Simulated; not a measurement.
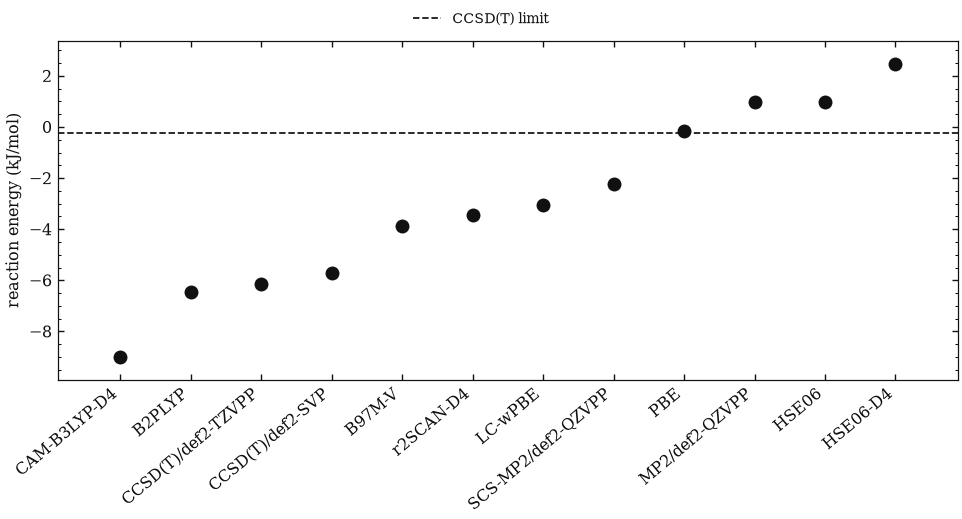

Electronic reaction energy of SiH₃SeCl (Cl[SiH2][SeH]) + H₂O (O) → SiH₄SeO (O[SiH2][SeH]) + HCl (Cl) (SMILES in brackets) at several levels (functionals in def2-TZVPP unless a basis is named), isolated molecules at PBE0-D4 triple-zeta geometries, minima by their frequencies, no zero-point or thermal terms. The line is frozen-core CCSD(T) at the basis limit (MP2 extrapolated from triple and quadruple zeta, plus CCSD(T) less MP2 in a smaller set). B2PLYP holds a correlation term that converges slowly with the basis, so part of the distance to the limit is basis error. No dispersion term is added to B2PLYP, LC-wPBE, PBE and HSE06. The distance of CCSD(T)/def2-TZVPP, CCSD(T)/def2-SVP, SCS-MP2/def2-QZVPP and MP2/def2-QZVPP to the limit includes basis error. The limit lies 5.9 kJ/mol from CCSD(T)/def2-TZVPP, so the line itself is uncertain by a part of that.

Question: Which level comes closest to the line (CCSD(T) limit), and which misses most?

Answer: Closest PBE (−0.2 kJ/mol), against −0.2 kJ/mol; farthest CAM-B3LYP-D4 (−9.0 kJ/mol).

Question: Give the values.

Answer:
| level | kJ/mol | less CCSD(T) limit |
| --- | --- | --- |
| CAM-B3LYP-D4 | −9.0 | −8.7 |
| B2PLYP | −6.4 | −6.2 |
| CCSD(T)/def2-TZVPP | −6.2 | −5.9 |
| CCSD(T)/def2-SVP | −5.7 | −5.5 |
| B97M-V | −3.9 | −3.6 |
| r2SCAN-D4 | −3.5 | −3.2 |
| LC-wPBE | −3.1 | −2.8 |
| SCS-MP2/def2-QZVPP | −2.2 | −2.0 |
| PBE | −0.2 | 0.1 |
| MP2/def2-QZVPP | 1.0 | 1.2 |
| HSE06 | 1.0 | 1.2 |
| HSE06-D4 | 2.5 | 2.7 |
| CCSD(T) limit | −0.2 | 0.0 |

Note: no scalar relativity up to krypton; outer-core shells are correlated without core-valence functions, which makes the correlated values less sure.
